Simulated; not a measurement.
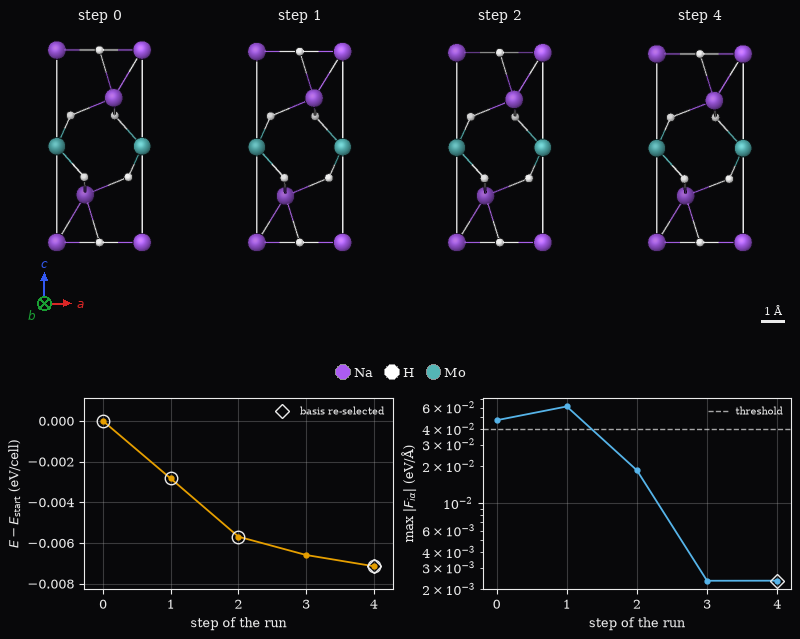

Frames of a relaxation of a crystal of Na₃MoH₉ (a generated structure, set up in P-3m1) (coarse preliminary run), marked on the history of the run. Style: ball-and-stick. Shown: the cell of the calculation, along the b axis.

All numbers below come from DFT PBE, scalar-relativistic, plane waves, PAW. (plane-wave cutoff 420 eV; k-point mesh 6 × 6 × 2; occupations gaussian; smearing width 0.1 eV; no spin polarisation; cell and atoms relaxed; force threshold 0.04 eV/Å; at most 70 steps)

**What happens along the run?**

The largest moves relative to the cell, 0.027 Å, are those of H atoms. By element the largest moves are H 0.027 Å, Na 0.005 Å. Mo stays in place. Cell: a = b 4.309 → 4.357 Å (+1.1 %), c 8.423 → 8.252 Å (−2.0 %). Volume +0.2 %. Near-neighbour distances that change, for instance: H–Na 2.433 → 2.399 Å, H–Na 2.155 → 2.179 Å, H–Na 2.289 → 2.300 Å, Na–Na 3.250 → 3.241 Å. Among the angles between lasting bonds that change: Na–H–Na 140.5° → 142.6°. The space group stays P-3m1 (No. 164). Over 3 accepted moves (4 points after the start) the energy falls by 7.1 meV per cell of the calculation. The largest force component goes from 0.047 to 0.0024 eV/Å. The pressure goes from 0.22 to 0.02 GPa. At 1 point the geometry stayed and the basis and grid were re-selected for the new cell (energy shift of 0.6 meV per cell of the calculation at most each time). Energy changes below include the shifts from bases selected anew. From step 0 to 1: Na atoms move most (0.04 Å), volume +0.4 %, energy −2.8 meV per cell of the calculation. From step 1 to 2: Na atoms move most (0.02 Å), volume −0.2 %, energy −2.9 meV per cell of the calculation. From step 2 to 4: energy −1.5 meV per cell of the calculation.

| step | E − E(0), meV/atom | largest force component, eV/Å | pressure, GPa | volume, Å³/atom | note |
| --- | --- | --- | --- | --- | --- |
| 0 | 0.00 | 0.0474 | 0.22 | 10.418 |  |
| 1 | -0.22 | 0.0613 | -0.10 | 10.461 |  |
| 2 | -0.44 | 0.0186 | 0.01 | 10.437 |  |
| 3 | -0.51 | 0.0023 | 0.02 | 10.437 |  |
| 4 | -0.55 | 0.0024 | 0.02 | 10.437 | same geometry, new basis |

Limits of the set-up: the k-point mesh may be coarse for a cell with partly filled bands.

The PBE cell relaxation behind this (13 atoms in its input) took 18 s on one thread of Arm Neoverse V2, with a peak memory of 0.4 GiB. Command: `dft run input.yaml --threads 1 --pin off --max-ram 2560MiB --backend cpu --events-out ev --progress --plain --runs-dir out`. The host was shared, so the time is rough. The program was a development build.
